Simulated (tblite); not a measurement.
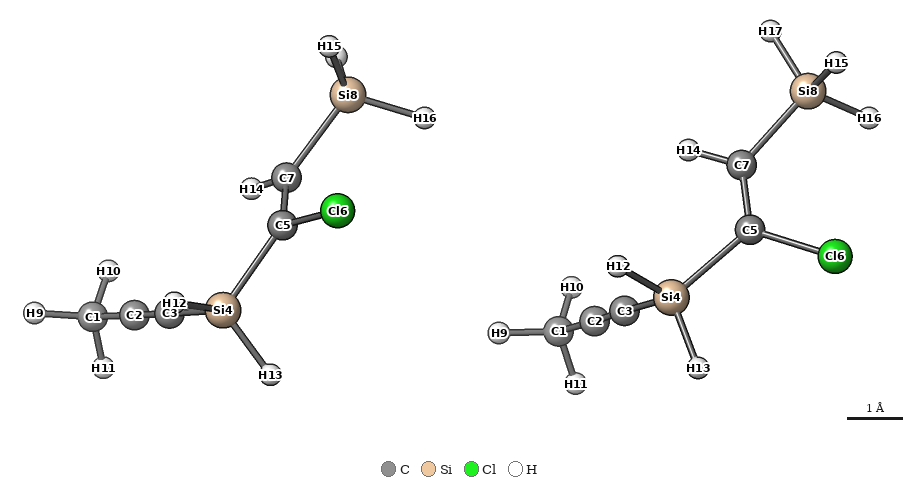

Two geometries of C5H9ClSi2, drawn at one scale. One is the start of a relaxation, the other its converged end. The picture is a ball-and-stick view, seen from a free direction.

All numbers below come from tblite, GFN2-xTB geometry optimisation, gas phase. 

### Which of the two is the end point?

The left one is the relaxed one. Cl6 moves most after the best rigid fit: 1.32 Å. By element the largest moves are Cl 1.32 Å, H 1.15 Å, C 0.44 Å, Si 0.31 Å. Some distances before and after: Cl6–Si8 3.449 → 3.216 Å, C7–Si8 1.841 → 1.883 Å, C3–Si4 1.879 → 1.843 Å, Si4–H12 1.493 → 1.466 Å. Among the angles between lasting bonds that change: Si8–C7–H14 110.0° → 119.7°, C5–C7–Si8 130.4° → 124.4°, Si4–C5–C7 122.1° → 128.1°. Among other motions, groups turn about Si4–C5 by about 50°. The energy falls by 18.3 kJ/mol in 146 geometry steps. The run took 1.1 s on 1 thread of Arm Neoverse V2, with other jobs on the host.
